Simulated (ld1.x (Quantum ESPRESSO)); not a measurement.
# Fluorine: generating and testing a PAW potential, part 2 of 2

Aim: build the potential from the settings below, then test how well it stands in for the atom: other configurations, scattering, ghost states and the plane-wave cutoff that it needs.

ld1.x (Quantum ESPRESSO) 7.5; PBE, scalar-relativistic. Step numbers count through all parts.

### 3 Configuration tests

F.test.in reads:

```
 &input
   title='F', zed=9., rel=1, dft='PBE', iswitch=2,
   config='[He] 2s2 2p4'
 /
 &test
   file_pseudo='F.UPF', nconf=8,
   configts(1)='2s2 2p4',
   configts(2)='2s2 2p5',
   configts(3)='2s2 2p3',
   configts(4)='2s2 2p2',
   configts(5)='2s2 2p5.3',
   configts(6)='2s1 2p6',
   configts(7)='2s2 2p4.5',
   configts(8)='2s1 2p5'
 /
```

Launch:

```bash
$ ld1.x < F.test.in > F.test.out
```

F.test.out, the pseudopotential blocks:

```text
     ---------------------- Testing the pseudopotential ----------------------

     F
     scalar relativistic calculation

     atomic number is  9.00   valence charge is  7.00
     dft =SLA  PW   PBX  PBC   lsd =0 sic =0 latt =0  beta=0.20 tr2=1.0E-14
     mesh =1105 r(mesh) =  99.76081 xmin = -7.00 dx = 0.01250

     n l     nl             e AE (Ry)        e PS (Ry)    De AE-PS (Ry)
     1 0     2S   1( 2.00)       -3.48292       -3.48300        0.00008
     2 1     2P   1( 4.00)       -2.08065       -2.08066        0.00001

     eps = 2.4E-15  iter =  4

     Etot =    -198.064175 Ry,     -99.032087 Ha,   -2694.800379 eV
     Etotps =   -57.652307 Ry,     -28.826153 Ha,    -784.399595 eV

     Ekin =      49.004059 Ry,      24.502029 Ha,     666.734185 eV
     Encl =    -121.153094 Ry,     -60.576547 Ha,   -1648.371816 eV
     Ehrt =      33.911881 Ry,      16.955941 Ha,     461.394648 eV
     Ecxc =     -19.415153 Ry,      -9.707576 Ha,    -264.156612 eV
     (Ecc =      -0.099080 Ry,      -0.049540 Ha,      -1.348053 eV)

     ---------------------- End of pseudopotential test ----------------------

     ---------------------- Testing the pseudopotential ----------------------

     F
     scalar relativistic calculation

     atomic number is  9.00   valence charge is  7.00
     dft =SLA  PW   PBX  PBC   lsd =0 sic =0 latt =0  beta=0.20 tr2=1.0E-14
     mesh =1105 r(mesh) =  99.76081 xmin = -7.00 dx = 0.01250

     n l     nl             e AE (Ry)        e PS (Ry)    De AE-PS (Ry)
     1 0     2S   1( 2.00)       -2.19758       -2.19761        0.00003
     2 1     2P   1( 5.00)       -0.81670       -0.81661       -0.00009

     eps = 7.0E-15  iter = 19

     Etot =    -199.489330 Ry,     -99.744665 Ha,   -2714.190600 eV
     Etotps =   -59.077486 Ry,     -29.538743 Ha,    -803.790147 eV
     dEtot_ae =      -1.425155 Ry
     dEtot_ps =      -1.425179 Ry,   Delta E=       0.000024 Ry

     Ekin =      50.361698 Ry,      25.180849 Ha,     685.205812 eV
     Encl =    -131.466384 Ry,     -65.733192 Ha,   -1788.691274 eV
     Ehrt =      42.454345 Ry,      21.227172 Ha,     577.620785 eV
     Ecxc =     -20.427145 Ry,     -10.213573 Ha,    -277.925470 eV
     (Ecc =      -0.099080 Ry,      -0.049540 Ha,      -1.348053 eV)

     ---------------------- End of pseudopotential test ----------------------

     ---------------------- Testing the pseudopotential ----------------------

     F
     scalar relativistic calculation

     atomic number is  9.00   valence charge is  7.00
     dft =SLA  PW   PBX  PBC   lsd =0 sic =0 latt =0  beta=0.20 tr2=1.0E-14
     mesh =1105 r(mesh) =  99.76081 xmin = -7.00 dx = 0.01250

     n l     nl             e AE (Ry)        e PS (Ry)    De AE-PS (Ry)
     1 0     2S   1( 2.00)       -4.99731       -4.99775        0.00044
     2 1     2P   1( 3.00)       -3.60167       -3.60223        0.00056

     eps = 9.4E-16  iter = 22

     Etot =    -195.242940 Ry,     -97.621470 Ha,   -2656.415526 eV
     Etotps =   -54.830702 Ry,     -27.415351 Ha,    -746.009707 eV
     dEtot_ae =       2.821235 Ry
     dEtot_ps =       2.821605 Ry,   Delta E=      -0.000370 Ry

     Ekin =      46.219419 Ry,      23.109709 Ha,     628.847228 eV
     Encl =    -108.089340 Ry,     -54.044670 Ha,   -1470.630386 eV
     Ehrt =      25.209621 Ry,      12.604810 Ha,     342.994362 eV
     Ecxc =     -18.170402 Ry,      -9.085201 Ha,    -247.220911 eV
     (Ecc =      -0.099080 Ry,      -0.049540 Ha,      -1.348053 eV)

     ---------------------- End of pseudopotential test ----------------------

     ---------------------- Testing the pseudopotential ----------------------

     F
     scalar relativistic calculation

     atomic number is  9.00   valence charge is  7.00
     dft =SLA  PW   PBX  PBC   lsd =0 sic =0 latt =0  beta=0.20 tr2=1.0E-14
     mesh =1105 r(mesh) =  99.76081 xmin = -7.00 dx = 0.01250

     n l     nl             e AE (Ry)        e PS (Ry)    De AE-PS (Ry)
     1 0     2S   1( 2.00)       -6.70364       -6.70492        0.00128
     2 1     2P   1( 2.00)       -5.34782       -5.34949        0.00167

     eps = 4.9E-15  iter =  9

     Etot =    -190.786158 Ry,     -95.393079 Ha,   -2595.777923 eV
     Etotps =   -50.372676 Ry,     -25.186338 Ha,    -685.355178 eV
     dEtot_ae =       7.278016 Ry
     dEtot_ps =       7.279630 Ry,   Delta E=      -0.001614 Ry

     Ekin =      41.748643 Ry,      20.874322 Ha,     568.019229 eV
     Encl =     -92.412428 Ry,     -46.206214 Ha,   -1257.335140 eV
     Ehrt =      17.042548 Ry,       8.521274 Ha,     231.875678 eV
     Ecxc =     -16.751440 Ry,      -8.375720 Ha,    -227.914946 eV
     (Ecc =      -0.099080 Ry,      -0.049540 Ha,      -1.348053 eV)

     ---------------------- End of pseudopotential test ----------------------

     ---------------------- Testing the pseudopotential ----------------------

     F
     scalar relativistic calculation

     atomic number is  9.00   valence charge is  7.00
     dft =SLA  PW   PBX  PBC   lsd =0 sic =0 latt =0  beta=0.20 tr2=1.0E-14
     mesh =1105 r(mesh) =  99.76081 xmin = -7.00 dx = 0.01250

     n l     nl             e AE (Ry)        e PS (Ry)    De AE-PS (Ry)
     1 0     2S   1( 2.00)       -1.86725       -1.86730        0.00005
     2 1     2P   1( 5.30)       -0.49676       -0.49669       -0.00007

     eps = 8.2E-15  iter = 16

     Etot =    -199.685554 Ry,     -99.842777 Ha,   -2716.860368 eV
     Etotps =   -59.273705 Ry,     -29.636852 Ha,    -806.459834 eV
     dEtot_ae =      -1.621379 Ry
     dEtot_ps =      -1.621398 Ry,   Delta E=       0.000018 Ry

     Ekin =      50.535798 Ry,      25.267899 Ha,     687.574562 eV
     Encl =    -133.973960 Ry,     -66.986980 Ha,   -1822.808592 eV
     Ehrt =      44.837235 Ry,      22.418617 Ha,     610.041657 eV
     Ecxc =     -20.672777 Ry,     -10.336389 Ha,    -281.267462 eV
     (Ecc =      -0.099080 Ry,      -0.049540 Ha,      -1.348053 eV)

     ---------------------- End of pseudopotential test ----------------------

     ---------------------- Testing the pseudopotential ----------------------

     F
     scalar relativistic calculation

     atomic number is  9.00   valence charge is  7.00
     dft =SLA  PW   PBX  PBC   lsd =0 sic =0 latt =0  beta=0.20 tr2=1.0E-14
     mesh =1105 r(mesh) =  99.76081 xmin = -7.00 dx = 0.01250

     n l     nl             e AE (Ry)        e PS (Ry)    De AE-PS (Ry)
     1 0     2S   1( 1.00)       -2.23280       -2.23264       -0.00017
     2 1     2P   1( 6.00)       -0.84819       -0.84811       -0.00008

     eps = 3.6E-16  iter = 12

     Etot =    -198.106554 Ry,     -99.053277 Ha,   -2695.376983 eV
     Etotps =   -57.694657 Ry,     -28.847328 Ha,    -784.975792 eV
     dEtot_ae =      -0.042380 Ry
     dEtot_ps =      -0.042350 Ry,   Delta E=      -0.000030 Ry

     Ekin =      48.885403 Ry,      24.442701 Ha,     665.119791 eV
     Encl =    -128.512755 Ry,     -64.256377 Ha,   -1748.505106 eV
     Ehrt =      42.202610 Ry,      21.101305 Ha,     574.195758 eV
     Ecxc =     -20.269914 Ry,     -10.134957 Ha,    -275.786235 eV
     (Ecc =      -0.099080 Ry,      -0.049540 Ha,      -1.348053 eV)

     ---------------------- End of pseudopotential test ----------------------

     ---------------------- Testing the pseudopotential ----------------------

     F
     scalar relativistic calculation

     atomic number is  9.00   valence charge is  7.00
     dft =SLA  PW   PBX  PBC   lsd =0 sic =0 latt =0  beta=0.20 tr2=1.0E-14
     mesh =1105 r(mesh) =  99.76081 xmin = -7.00 dx = 0.01250

     n l     nl             e AE (Ry)        e PS (Ry)    De AE-PS (Ry)
     1 0     2S   1( 2.00)       -2.80814       -2.80817        0.00003
     2 1     2P   1( 4.50)       -1.41356       -1.41348       -0.00008

     eps = 5.8E-15  iter = 11

     Etot =    -198.934914 Ry,     -99.467457 Ha,   -2706.647396 eV
     Etotps =   -58.523076 Ry,     -29.261538 Ha,    -796.247008 eV
     dEtot_ae =      -0.870740 Ry
     dEtot_ps =      -0.870769 Ry,   Delta E=       0.000029 Ry

     Ekin =      49.843320 Ry,      24.921660 Ha,     678.152910 eV
     Encl =    -126.668727 Ry,     -63.334364 Ha,   -1723.415828 eV
     Ehrt =      38.257067 Ry,      19.128534 Ha,     520.513914 eV
     Ecxc =     -19.954735 Ry,      -9.977368 Ha,    -271.498004 eV
     (Ecc =      -0.099080 Ry,      -0.049540 Ha,      -1.348053 eV)

     ---------------------- End of pseudopotential test ----------------------

     ---------------------- Testing the pseudopotential ----------------------

     F
     scalar relativistic calculation

     atomic number is  9.00   valence charge is  7.00
     dft =SLA  PW   PBX  PBC   lsd =0 sic =0 latt =0  beta=0.20 tr2=1.0E-14
     mesh =1105 r(mesh) =  99.76081 xmin = -7.00 dx = 0.01250

     n l     nl             e AE (Ry)        e PS (Ry)    De AE-PS (Ry)
     1 0     2S   1( 1.00)       -3.49542       -3.49529       -0.00013
     2 1     2P   1( 5.00)       -2.08974       -2.08969       -0.00005

     eps = 7.9E-15  iter =  9

     Etot =    -196.660171 Ry,     -98.330085 Ha,   -2675.697933 eV
     Etotps =   -56.248277 Ry,     -28.124139 Ha,    -765.296798 eV
     dEtot_ae =       1.404004 Ry
     dEtot_ps =       1.404030 Ry,   Delta E=      -0.000026 Ry

     Ekin =      47.489421 Ry,      23.744710 Ha,     646.126482 eV
     Encl =    -118.290193 Ry,     -59.145097 Ha,   -1609.420066 eV
     Ehrt =      33.832487 Ry,      16.916243 Ha,     460.314433 eV
     Ecxc =     -19.279991 Ry,      -9.639996 Ha,    -262.317647 eV
     (Ecc =      -0.099080 Ry,      -0.049540 Ha,      -1.348053 eV)

     ---------------------- End of pseudopotential test ----------------------
```

Excitation and ionisation energies from 2s2 2p4, with the error of the potential.

| valence configuration | charge | ΔE all-electron (eV) | error AE − PS (meV) |
| --- | --- | --- | --- |
| 2s2 2p5 | 0 | -19.390 | +0.3 |
| 2s2 2p3 | +2 | 38.385 | -5.0 |
| 2s2 2p2 | +3 | 99.022 | -22 |
| 2s2 2p5.3 | -0.3 | -22.060 | +0.2 |
| 2s1 2p6 | 0 | -0.577 | -0.4 |
| 2s2 2p4.5 | +0.5 | -11.847 | +0.4 |
| 2s1 2p5 | +1 | 19.102 | -0.4 |

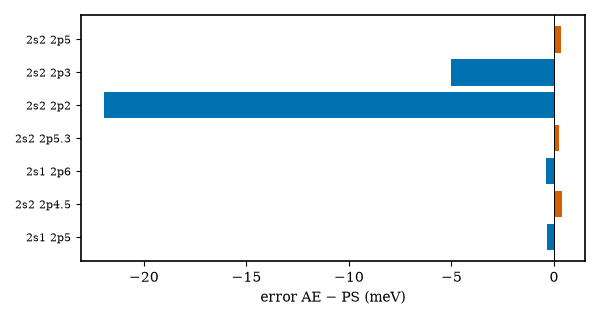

Error of the potential in each test configuration.

### 4 Does it scatter like the atom?

Taken from the files of the generation run. The phase is arctan(r·u′/u) with u = r·R, unwrapped, with energies in Ry. A pole is an energy at which the radial function vanishes at the test radius. The pseudo phase is shifted by a multiple of π to meet the all-electron one at the reference energy. Levels narrower than the energy grid can be missing from the poles. The last column is the largest difference on the grid between −1 and +1 Ry.

```tsv
channel	radius (bohr)	reference (Ry)	poles AE	poles PS	window around the reference with phases within 0.05 rad (Ry)	largest difference near zero (rad)
s	1.30	-3.48	-1.01	-1.01	the whole range	0.000
p	1.30	-2.08	-0.04	-0.04	the whole range	0.000
```

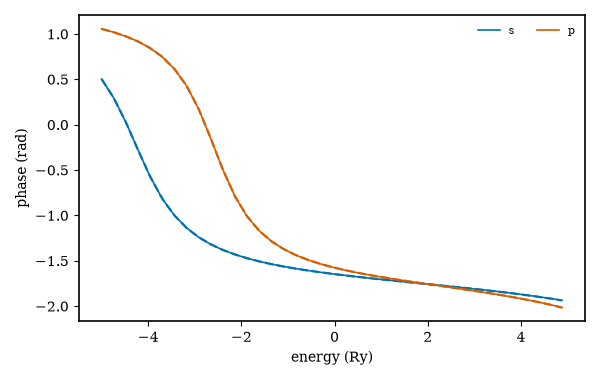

All-electron (solid) and pseudo (dashed) phases against energy.

### 5 Cutoff and ghost test in a Bessel basis

A separate test, outside the generator: the pseudo-atom's Hamiltonian at the reference potential is diagonalised in spherical Bessel functions j_l(qr) that vanish at 20 bohr, with q² up to the cutoff.

All-electron valence levels (Ry): 2s -3.4829, 2p -2.0806. The lowest levels of each channel (Ry) by cutoff; the last column sums, over occupied levels, occupation times the distance from the level at 400 Ry. A positive value at high cutoff is not a bound level.

```tsv
cutoff (Ry)	s #1	s #2	p #1	d #1	f #1	Σ f·Δε (mRy)
8	-3.3639	-0.4631	-0.9131	-0.1254	-0.0414	4908.2
15	-3.5895	-0.4908	-1.4312	-0.1257	-0.0414	2811.1
21	-3.6208	-0.4961	-1.7197	-0.1258	-0.0414	1719.8
35	-3.6239	-0.4974	-2.0433	-0.1258	-0.0414	431.2
50	-3.6279	-0.4994	-2.0788	-0.1258	-0.0414	297.5
60	-3.6476	-0.5063	-2.0802	-0.1258	-0.0414	331.4
90	-12.5646	-3.4486	-2.0805	-0.1258	-0.0414	69.2
110	-20.2461	-3.4784	-2.0806	-0.1258	-0.0414	9.2
120	-22.9458	-3.4811	-2.0806	-0.1258	-0.0414	3.7
160	-28.0139	-3.4824	-2.0807	-0.1258	-0.0414	1.1
180	-28.7530	-3.4824	-2.0807	-0.1258	-0.0414	1.0
230	-29.0758	-3.4827	-2.0807	-0.1258	-0.0414	0.3
400	-29.4777	-3.4829	-2.0807	-0.1258	-0.0414	0.0
```

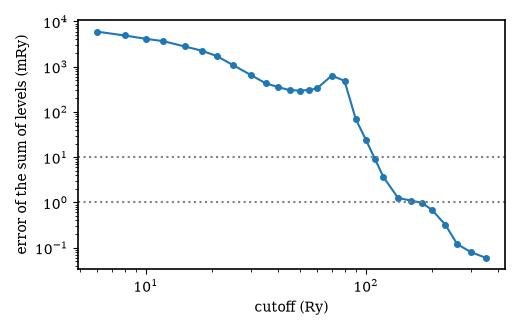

Occupation-weighted error of the valence levels against the cutoff; the dotted lines mark 10 and 1 mRy.

The sum stays within 10 mRy from 110 Ry and within 1 mRy from 180 Ry. The sum leaves out empty levels, which can need more. Ghost test: ghost state, bound below the all-electron valence or empty levels of the same l: s at -401.1 eV.

### 6 Results

This closing draws on all 2 parts.

| quantity | value |
| --- | --- |
| cutoffs for 10 and 1 mRy, occupied levels | 110 Ry and 180 Ry |
| bound ghosts | s at -401.06 eV |
| largest test error (AE − PS) | -22 meV, for 2s2 2p2 |
| largest phase difference near zero energy, channels read | 0.000 rad |
| lowest eigenvalue of the overlap (Bessel basis) | 0.677 (s) |

What this shows: A bound ghost (s) makes it unfit for use: electrons can fall into a state that the atom doesn't have. By total energies transferability is good: the largest error is 22 meV on 99.0 eV, for 2s2 2p2. Atomic tests can pass in spite of a ghost, since they solve only for the levels asked. By its cutoff, 110 Ry for the looser tolerance, it is hard. The slowest occupied level is 2s: taken alone it needs 140 Ry to come within 1 mRy, against 55 Ry for 2p. Near zero energy the phases of the channels with partial waves agree within 0.001 rad.

Cost: the calculation behind this took 2.3 s of wall time on one thread (processor not recorded).
